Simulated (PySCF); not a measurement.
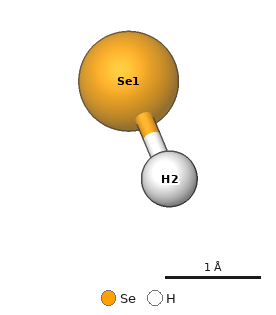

HSe (charge −1), before the relaxation. A ball-and-stick model, seen from a free direction.

The start comes from GFN2-xTB.

Level of theory: PySCF, PBE0-D3(BJ)/def2-SVP geometry optimisation, gas phase.

```xyz
2

Se    0.6888   -0.0027   -0.0031
H    -0.6861    0.0039   -0.0110
```

### Where does the relaxation end?

The largest moves after the best rigid fit, 0.052 Å, are those of Se1 and H2. Largest moves by element: Se 0.052 Å, H 0.052 Å. Among the contacts that change: Se1–H2 1.375 → 1.480 Å. Over 3 geometry steps the energy falls by 3.10 kcal/mol. Largest force component: 2.8 eV/Å at the start, 0.0037 eV/Å at the end.

Final geometry:

```xyz
2

Se    0.7411   -0.0029   -0.0028
H    -0.7384    0.0042   -0.0113
```

After the run, drawn alike:

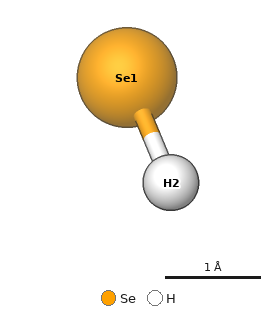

Limits of the set-up: the basis has no diffuse functions, which an anion needs.

Cost: the PBE0-D3(BJ)/def2-SVP geometry optimisation behind this (2 atoms in its input) took 1.7 s of wall time on one thread (processor not recorded).
